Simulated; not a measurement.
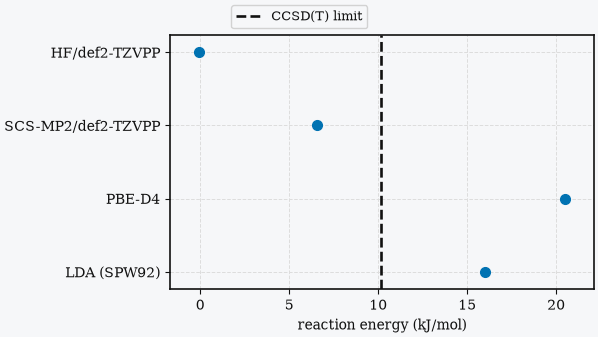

Electronic reaction energy of CH₈GeSSi ([SiH3]S[CH2][GeH3]) + BNH₄O (NBO) → BSiNH₆O (OBN[SiH3]) + CH₆GeS (S[CH2][GeH3]) (SMILES in brackets) at several levels (functionals in def2-TZVPP unless a basis is named), isolated molecules at PBE0-D4 triple-zeta geometries, minima by their frequencies, no zero-point or thermal terms. The line is frozen-core CCSD(T) at the basis limit (MP2 extrapolated from triple and quadruple zeta, plus CCSD(T) less MP2 in a smaller set). The distance of SCS-MP2/def2-TZVPP to the limit includes basis error.

What do zero-point energy and temperature add?

Answer. Zero-point change −5.2 kJ/mol; at 298.15 K and 1 bar the CCSD(T) limit plus thermal terms gives an enthalpy of reaction of 4.1 and a free energy of 5.9 kJ/mol (harmonic PBE0-D4 modes, ideal gas).

Give the values.

Answer.
```tsv
level	kJ/mol	less CCSD(T) limit
HF/def2-TZVPP	−0.1	−10.2
SCS-MP2/def2-TZVPP	6.6	−3.6
PBE-D4	20.5	10.3
LDA (SPW92)	16.0	5.9
CCSD(T) limit	10.2	0.0
```

Caveats: no scalar relativity up to krypton; outer-core shells are correlated without core-valence functions, which makes the correlated values less sure; one conformer of each flexible molecule.
